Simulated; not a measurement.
## 2H-ScCl2 monolayer: dipole of the cell against applied field, fitted and tested on a withheld row

System: 2H-ScCl2 monolayer, 2 Cl and 1 Sc in the cell. Cell as run: a = 3.479, b = 3.479, c = 21.259 Å, angles 90.0, 90.0, 120.0°, 3 atoms. From the study “2H-ScCl2 monolayer in a perpendicular field”.

Method: plane-wave DFT, PBE-D3(BJ), built-in PAW; response to a field along the normal, atoms held. The program's warnings: xc potential rough in thin density. Semilocal functionals give gaps that are too small, and excitons are not included.

Results; the value marked ? is withheld:

```
applied field (V/Å)  dipole of the cell (e·Å)
               -0.3                   -0.0781
               -0.1                         ?
                  0                    0.0000
                0.1                    0.0260
                0.5                    0.1302
```

Q: Fit the rows given and predict the dipole of the cell at applied field = -0.1 V/Å.

**Law.** In a weak field the induced dipole is proportional to the field, so the points should lie on a straight line whose intercept is the permanent dipole. In symbols, p = c0 + c1 F, with dipole of the cell in e·Å.

**Fit.** Least squares on 4 rows: the means are 0.075 for F and 0.019525 for the value; the sums about the means are Sxx = 0.3275 and Sxy = 0.0852725. So c1 = Sxy/Sxx = 0.260374 and c0 = 0.019525 − c1 × 0.075 = -3.0534e-6.

```
applied field (V/Å)  computed       fit  computed − fit
               -0.3   -0.0781  -0.07812         0.00002
                  0    0.0000   0.00000         0.00000
                0.1    0.0260   0.02603        -0.00003
                0.5    0.1302   0.13018         0.00002
```

The slope, 0.26 e Å²/V, is the response of the cell; times 14.40 eV Å it is a polarisability volume α of 3.75 Å³. Over the cell's area of 10.48 Å², 4πα/A = 4.49 Å, which in a slab model is d (1 − 1/ε).

**Prediction.** At applied field = -0.1 V/Å the law predicts -0.02604 e·Å. The computed value is -0.0260 e·Å, within one unit of its last digit of the prediction. The row lies between fitted rows, so this is an interpolation. The miss is of the size of the rounding of the printed values.

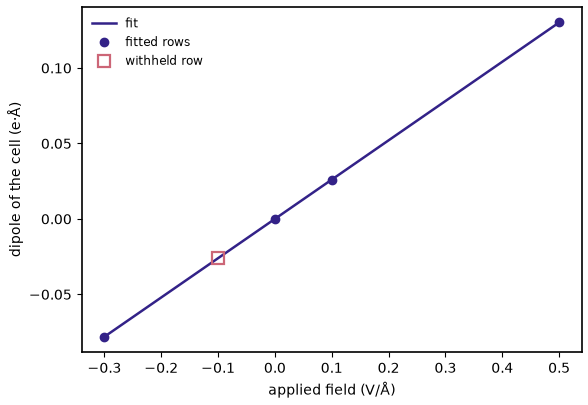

The rows, the fitted law and the withheld row.

Measured cost of this study's runs, whether or not they are used above (PBE-D3(BJ), spin-polarised, ScCl2, 3 atoms, k-mesh 18×18×1, cutoff 420 eV), all on 2 threads of Intel Xeon 6975P-C (Granite Rapids), shared host:

| run | runs | wall time |
| --- | --- | --- |
| SCF, bands and DOS | 2 | 18 to 19 s each |
| SCF and bands | 3 | 12 to 13 s each |

[Logs are printed without paths, hosts, clocks, repeated set-up lines and the standing remarks that a program may print on its own settings, such as how far it seeks lower states.]

[Hosts, paths, dates, database ids (printed as entryN), source tags and the programs' standing remarks are cut or masked in the printed files.]

[Maps of the electrostatic potential energy from the program leave out the sawtooth potential of an applied field or a dipole correction, so their vacuum need not be flat; planar profiles and work functions include it.]
